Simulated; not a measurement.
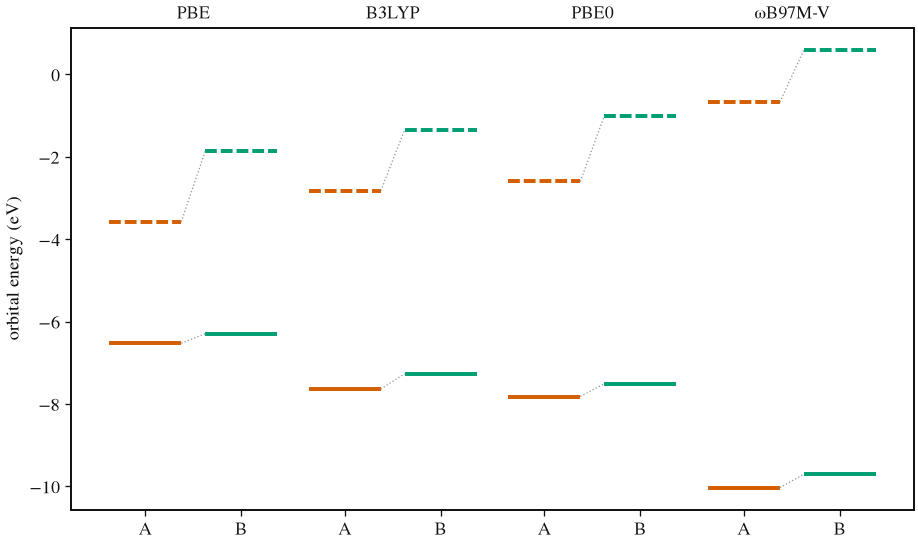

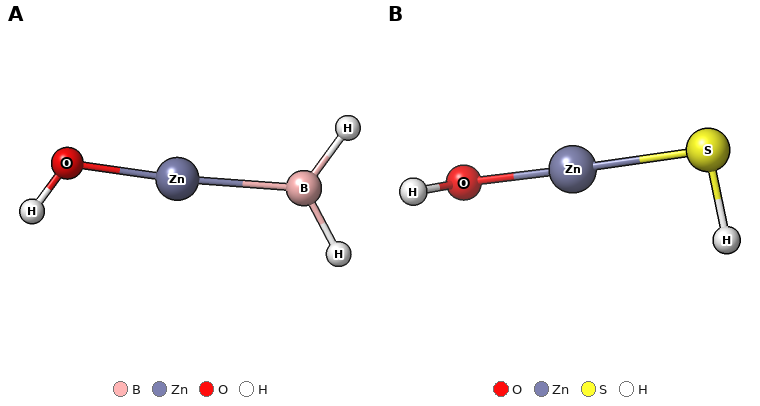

One change: A, ZnBH₃O (SMILES [BH2][Zn][OH]), becomes B, ZnH₂SO (SMILES [OH][Zn][SH]). BH₂ on Zn is replaced by SH. HOMO (solid) and LUMO (dashed) computed in def2-TZVPP at PBE0-D4/def2-TZVP geometries, both minima by their frequencies, gas phase. Empty levels above zero depend strongly on the basis.

What does the change do to HOMO and LUMO?

Answer. PBE: the HOMO rises by 0.23 eV, the LUMO rises by 1.71 eV, and the separation goes from 2.94 to 4.42 eV. B3LYP: the HOMO rises by 0.37 eV, the LUMO rises by 1.49 eV, and the separation goes from 4.81 to 5.92 eV. PBE0: the HOMO rises by 0.31 eV, the LUMO rises by 1.59 eV, and the separation goes from 5.22 to 6.50 eV. ωB97M-V: the HOMO rises by 0.33 eV, the LUMO rises by 1.27 eV, and the separation goes from 9.36 to 10.30 eV.

Do the functionals agree on the effect?

Answer. They agree on the direction for both levels; the HOMO shift lies between 0.23 and 0.37 eV and the LUMO shift between 1.27 and 1.71 eV, while the separations themselves differ by up to 6.4 eV between functionals.
